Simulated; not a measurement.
Single-point calculation, with input and output: C₃H₁₀OSi (charge +1)

- system: C₃H₁₀OSi, charge +1, multiplicity 2
- method: HF/3-21G, UHF

The geometry is that of the parent species in another charge or spin state. The geometry comes from this level: PBE0-D4/def2-TZVP.

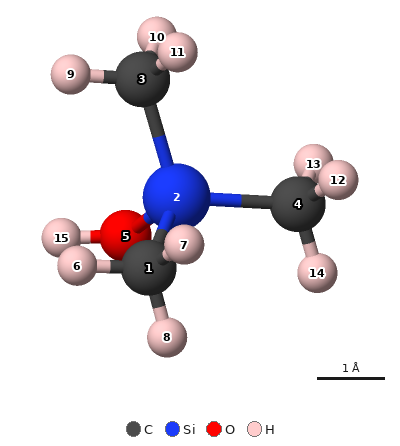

*The structure as given in the input (ball-and-stick view, seen at a tilt; atoms are numbered from 1 in the order of the input).*

Bond lengths as drawn: C–H 1.09 Å, C–Si 1.86 to 1.87 Å, H–O 0.96 Å and O–Si 1.66 Å.

The input:
```yaml
basis:
  gaussian: {orbitals: 3-21G.json}
crystal:
  periodic: [false, false, false]
  atoms:
    - {symbol: C, position_ang: [-1.759880, 0.191150, 0.071540]}
    - {symbol: Si, position_ang: [0.089930, 0.200980, -0.204700]}
    - {symbol: C, position_ang: [0.959910, 0.370300, 1.442320]}
    - {symbol: C, position_ang: [0.639300, -1.339490, -1.093220]}
    - {symbol: O, position_ang: [0.516200, 1.448090, -1.213440]}
    - {symbol: H, position_ang: [-2.095970, 1.106050, 0.568270]}
    - {symbol: H, position_ang: [-2.057470, -0.651720, 0.702020]}
    - {symbol: H, position_ang: [-2.296730, 0.107790, -0.876880]}
    - {symbol: H, position_ang: [0.664600, 1.288070, 1.959260]}
    - {symbol: H, position_ang: [2.044780, 0.393380, 1.311290]}
    - {symbol: H, position_ang: [0.718200, -0.468650, 2.101280]}
    - {symbol: H, position_ang: [0.405110, -2.234400, -0.510590]}
    - {symbol: H, position_ang: [1.717690, -1.322690, -1.268870]}
    - {symbol: H, position_ang: [0.142180, -1.426990, -2.062380]}
    - {symbol: H, position_ang: [0.312140, 2.338130, -0.925910]}
total_charge: 1
magnetization: {spin_polarized: true, initial_magnetization: 1}
hamiltonian: {xc: hf}
accuracy: high
output: {orbitals: {seedname: orbitals}}
```

Launched with:
```bash
dft run in.yaml --threads 1 --pin off --max-ram 3480MiB --events-out events.jsonl --progress --plain --runs-dir runs
```

The program's output:
```
Functional definition: HF
  name "HF"
  exchange = exact_x
  correlation = 0
1687 factors; integrals over basis functions are off by at most 1.3e-8 eV
mean field evaluation 1: about -13065.7801 eV, gradient 3.4e1 eV
mean field evaluation 2: about -13066.0556 eV, gradient 3.4e1 eV
mean field evaluation 4: about -13070.7269 eV, gradient 3.4e0 eV
mean field evaluation 8: about -13070.8413 eV, gradient 2.8e-1 eV
mean field evaluation 16: about -13070.8527 eV, gradient 2.2e-1 eV
mean field evaluation 32: about -13067.7933 eV, gradient 2.1e1 eV
mean field evaluation 64: about -13071.1032 eV, gradient 6.0e-1 eV
mean field evaluation 96: about -13066.9243 eV, gradient 1.1e1 eV
mean field evaluation 128: about -13071.0364 eV, gradient 1.8e0 eV
mean field -13071.23149635 eV, -480.3588974919 hartree, gradient 3.3e-8 eV, S^2 0.762950; 3 other end points of the search recorded, 0 dependent functions left out
reference -13071.23149635 eV, -480.3588974919 hartree; 25, 24 occupied and 44, 45 virtual orbitals, 1687 factors
Total energy: -13071.23149635 eV, -480.3588974919 hartree
```

Summary:

- outcome: converged
- total energy: −480.358897 hartree
- basis functions: 69
- ⟨S²⟩: 0.763
- SCF solution under orbital rotations: stable
- HOMO (either spin): −16.56 eV
- LUMO (either spin): −7.35 eV
- hardware: 1 thread of Arm Neoverse V2, 128 GiB of memory available, shared host
- wall time: 6.9 s
- peak memory: 0.27 GiB
